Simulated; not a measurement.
# Single-point calculation of Si3H7

The run: single-point calculation of Si3H7, multiplicity 2. Method and program: PBE/def2-SVP, UKS.

The geometry was optimised with r2SCAN/def2-SVP.

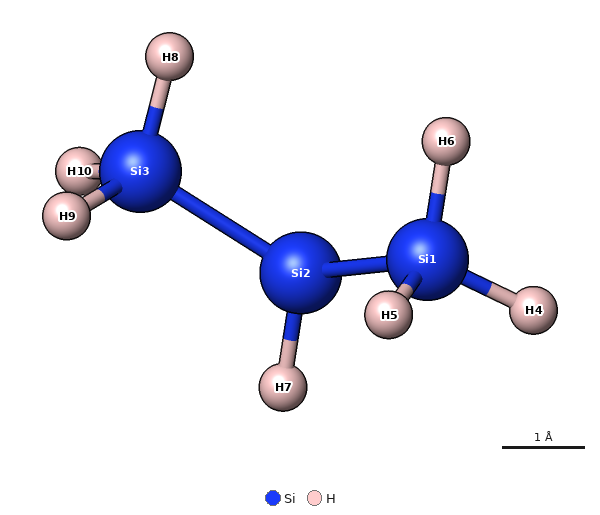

Fig. 1: The input geometry (ball-and-stick view, seen at a tilt; atoms are numbered from 1 in the order of the input).

## The input
```yaml
basis:
  gaussian:
    orbitals: def2-SVP
crystal:
  periodic: [false, false, false]
  atoms:
    - {symbol: Si, position_ang: [-1.338961, 1.413134, -0.553344]}
    - {symbol: Si, position_ang: [-0.320301, -0.679100, -0.407988]}
    - {symbol: Si, position_ang: [1.693021, -0.806483, 0.761000]}
    - {symbol: H, position_ang: [-2.730223, 1.273879, -1.081216]}
    - {symbol: H, position_ang: [-0.585905, 2.346486, -1.450859]}
    - {symbol: H, position_ang: [-1.393735, 2.016216, 0.813038]}
    - {symbol: H, position_ang: [-0.320030, -1.441926, -1.696889]}
    - {symbol: H, position_ang: [1.526419, -0.123287, 2.079783]}
    - {symbol: H, position_ang: [2.816205, -0.142909, 0.024861]}
    - {symbol: H, position_ang: [2.063861, -2.235210, 0.995215]}
magnetization:
  spin_polarized: true
  initial_magnetization: 1
hamiltonian:
  xc: pbe
```

Machine: 1 thread of Intel Xeon (Granite Rapids), 32 GiB of memory available, shared host.

Command:
```bash
dft run run.yaml --threads 1 --pin off --max-ram 3480MiB --events-out events.jsonl --progress --plain --runs-dir runs
```

## Output
```
Functional definition: PBE
  name "PBE"
  parameter kappa = 0.804
  parameter beta = 0.06672455060314922
  exchange = pbe_x(kappa = kappa, mu = beta*pi^2/3)
  correlation = pbe_c(beta = beta)
994 factors; their error is unknown
mean field evaluation 1: about -23724.0071 eV, gradient 1.1e1 eV
mean field evaluation 2: about -23724.8566 eV, gradient 6.7e0 eV
mean field evaluation 4: about -23725.2692 eV, gradient 2.6e-1 eV
mean field evaluation 8: about -23725.1718 eV, gradient 1.2e-1 eV
mean field evaluation 16: about -23725.1719 eV, gradient 1.9e-5 eV
mean field -23725.17186505 eV, -871.8839845416 hartree, gradient 1.9e-5 eV, S^2 0.753635; 0 other end points of the search recorded, 0 dependent functions left out
reference -23725.17190520 eV, -871.8839860169 hartree; 25, 24 occupied and 64, 65 virtual orbitals, 994 factors
Total energy: -23725.17190520 eV, -871.8839860169 hartree
```

## Summary

```json
{"quantity": "outcome", "value": "converged"}
{"quantity": "total energy", "value": "−871.883986 hartree"}
{"quantity": "basis functions", "value": "89"}
{"quantity": "⟨S²⟩", "value": "0.754"}
{"quantity": "SCF solution under orbital rotations", "value": "stable"}
{"quantity": "wall time", "value": "1.9 s"}
{"quantity": "peak memory", "value": "0.15 GiB"}
```
